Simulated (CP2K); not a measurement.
# C2H4BCl (SMILES BC(=C)Cl) at GFN1-xTB

What is the energy difference between two shapes of C2H4BCl at GFN1-xTB? 

The results are computed with CP2K 2026.2.

1 further run of the same task is left out (it didn't finish).

## 1. The system as given

The species is C2H4BCl (8 atoms), meant as a singlet with charge 0. SMILES: `BC(=C)Cl`. Geometry: relaxed at GFN2-xTB.

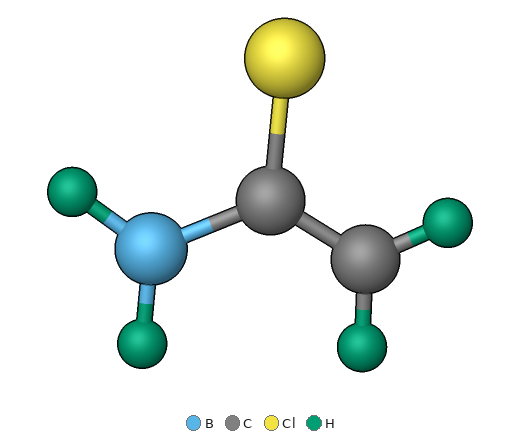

The structure, seen from a chosen angle (boron blue, carbon grey, chlorine yellow, hydrogen teal).

## 2. The energy at GFN1-xTB

The input, molecule.inp:

```
&GLOBAL
 PROJECT molecule
 RUN_TYPE ENERGY
 PRINT_LEVEL MEDIUM
&END GLOBAL
&FORCE_EVAL
 METHOD QS
 &DFT
  &QS
   METHOD XTB
   EPS_DEFAULT 1.0E-10
   &XTB
    GFN_TYPE 1
    CHECK_ATOMIC_CHARGES F
   &END XTB
  &END QS
  &POISSON
   PERIODIC NONE
   POISSON_SOLVER ANALYTIC
  &END POISSON
  &SCF
   SCF_GUESS ATOMIC
   EPS_SCF 1.0E-06
   MAX_SCF 150
   ADDED_MOS 8
   &DIAGONALIZATION
    ALGORITHM STANDARD
   &END DIAGONALIZATION
   &MIXING
    METHOD BROYDEN_MIXING
    ALPHA 0.4
    NBUFFER 8
   &END MIXING
   &SMEAR ON
    METHOD FERMI_DIRAC
    ELECTRONIC_TEMPERATURE [K] 300
   &END SMEAR
  &END SCF
  &PRINT
   &MOMENTS
    PERIODIC F
    REFERENCE COM
    MAX_MOMENT 1
   &END MOMENTS
   &MO ON
    ENERGIES T
    OCCUPATION_NUMBERS T
    NDIGITS 6
    &EACH
     QS_SCF 0
    &END EACH
    ADD_LAST NUMERIC
   &END MO
   &HIRSHFELD OFF
   &END HIRSHFELD
  &END PRINT
 &END DFT
 &SUBSYS
  &CELL
   ABC 14.5 15.8 14.6
   PERIODIC NONE
  &END CELL
  &COORD
   B     -0.454260     1.196280    -0.378000
   C     -0.180000    -0.316000    -0.219370
   C      0.682660    -0.847750     0.651810
   Cl    -1.051590    -1.433480    -1.245350
   H     -1.225770     1.582530    -1.161980
   H      0.131000     1.936700     0.307480
   H      0.850610    -1.909660     0.737140
   H      1.247340    -0.208630     1.308270
  &END COORD
  &TOPOLOGY
   &CENTER_COORDINATES
   &END CENTER_COORDINATES
  &END TOPOLOGY
 &END SUBSYS
&END FORCE_EVAL
```

Run with:

```sh
OMP_NUM_THREADS=1 cp2k.psmp -i molecule.inp > molecule.out 2>&1
```

Output:

```text
CP2K| version string:                                       CP2K version 2026.2
[...]
 GLOBAL| Method name                                                        CP2K
[...]
 GLOBAL| Run type                                                         ENERGY
[...]
                             - Atoms:                                          8
[...]
                             - Spherical basis functions:                     29
[...]
 Number of electrons:                                                         22
[...]
     1 NoMix/Diag. 0.40E+00    0.0     0.11788255       -11.9612522417 -1.20E+01
[...]
    35 Broy./Diag. 0.40E+00    0.0     0.00000053       -11.9672738917 -2.04E-07
  *** SCF run converged in    35 steps ***
[...]
  Fermi energy:                                                -0.35990685526687
[...]
 TB_DIPOLE| Moment [Debye]          0.90662937       0.48705056       1.00751765
 TB_DIPOLE| Derivative [a.u.]       0.00000000       0.00000000       0.00000000
[...]
 ENERGY| Total FORCE_EVAL ( QS ) energy [hartree]            -11.967273891733299
[...]
```

It took 0.61 s on 1 thread of Arm Neoverse N1, shared host; peak memory 0.15 GiB.

## 3. The distorted shape, same level

The input, gas.inp:

```
&GLOBAL
    PROJECT_NAME gas
    RUN_TYPE ENERGY
    PRINT_LEVEL MEDIUM
&END GLOBAL

&FORCE_EVAL
    METHOD QUICKSTEP
    &DFT
        # Quickstep
        &QS
            METHOD XTB
            EPS_DEFAULT 1.0E-10
            &XTB
                GFN_TYPE 1
                CHECK_ATOMIC_CHARGES F
            &END XTB
        &END QS
        # no periodic images
        &POISSON
            PERIODIC NONE
            POISSON_SOLVER ANALYTIC
        &END POISSON
        # self-consistent field
        &SCF
            SCF_GUESS ATOMIC
            EPS_SCF 1.0E-06
            MAX_SCF 150
            ADDED_MOS 8
            &DIAGONALIZATION
                ALGORITHM STANDARD
            &END DIAGONALIZATION
            &MIXING
                METHOD BROYDEN_MIXING
                ALPHA 0.4
                NBUFFER 8
            &END MIXING
            &SMEAR ON
                METHOD FERMI_DIRAC
                ELECTRONIC_TEMPERATURE [K] 300
            &END SMEAR
        &END SCF
        # extra output
        &PRINT
            &MOMENTS
                PERIODIC F
                REFERENCE COM
                MAX_MOMENT 1
            &END MOMENTS
            &MO ON
                ENERGIES T
                OCCUPATION_NUMBERS T
                NDIGITS 6
                &EACH
                    QS_SCF 0
                &END EACH
                ADD_LAST NUMERIC
            &END MO
            &HIRSHFELD OFF
            &END HIRSHFELD
        &END PRINT
    &END DFT
    &SUBSYS
        &CELL
            ABC 14.5 15.8 14.6
            PERIODIC NONE
        &END CELL
        &COORD
            B     -0.437658     1.180519    -0.370038
            C     -0.174662    -0.312033    -0.233935
            C      0.672026    -0.822361     0.632337
            Cl    -1.047361    -1.475680    -1.256379
            H     -1.217339     1.590535    -1.145593
            H      0.084409     1.890666     0.337570
            H      0.812671    -1.905375     0.745153
            H      1.276129    -0.221019     1.307018
        &END COORD
        &TOPOLOGY
            &CENTER_COORDINATES
            &END CENTER_COORDINATES
        &END TOPOLOGY
    &END SUBSYS
&END FORCE_EVAL
```

Run with:

```sh
OMP_NUM_THREADS=1 cp2k.psmp gas.inp > gas.out
```

Output:

```text
CP2K| version string:                                       CP2K version 2026.2
[...]
 GLOBAL| Method name                                                        CP2K
[...]
 GLOBAL| Run type                                                         ENERGY
[...]
                             - Atoms:                                          8
[...]
                             - Spherical basis functions:                     29
[...]
 Number of electrons:                                                         22
[...]
     1 NoMix/Diag. 0.40E+00    0.0     0.12498085       -11.9579769463 -1.20E+01
[...]
    38 Broy./Diag. 0.40E+00    0.0     0.00000058       -11.9646365172 -1.32E-07
  *** SCF run converged in    38 steps ***
[...]
  Fermi energy:                                                -0.35990724998025
[...]
 TB_DIPOLE| Moment [Debye]          1.02760765       0.55955611       1.11286592
 TB_DIPOLE| Derivative [a.u.]       0.00000000       0.00000000       0.00000000
[...]
 ENERGY| Total FORCE_EVAL ( QS ) energy [hartree]            -11.964636517150117
[...]
```

Wall time 0.6 s (1 thread of Arm Neoverse N1, shared host); peak memory 0.15 GiB.

## 4. Results

At GFN1-xTB:

| quantity | value |
| --- | --- |
| first shape: total energy | -11.96727 Eh |
| first shape: dipole moment (from atomic charges alone) | 1.44 D |
| first shape: HOMO energy | -11.98 eV |
| first shape: LUMO energy | -8.90 eV |
| first shape: HOMO–LUMO gap | 3.08 eV |
| first shape: dispersion energy | -6.37 kJ/mol |
| distorted shape: total energy | -11.96464 Eh |
| distorted shape: dipole moment (from atomic charges alone) | 1.61 D |
| distorted shape: HOMO energy | -12.07 eV |
| distorted shape: LUMO energy | -8.90 eV |
| distorted shape: HOMO–LUMO gap | 3.17 eV |
| distorted shape: dispersion energy | -6.38 kJ/mol |
| energy change with the atoms displaced | 0.072 eV |

What this shows: With the atoms displaced the energy rises by 0.07 eV (6.9 kJ/mol). The first shape isn't relaxed at this level, so the change isn't measured from a minimum. The dipole (first shape) comes from point charges on the atoms alone, without atomic dipoles, so it is partial. The dipole (distorted shape) comes from point charges on the atoms alone, without atomic dipoles, so it is partial.
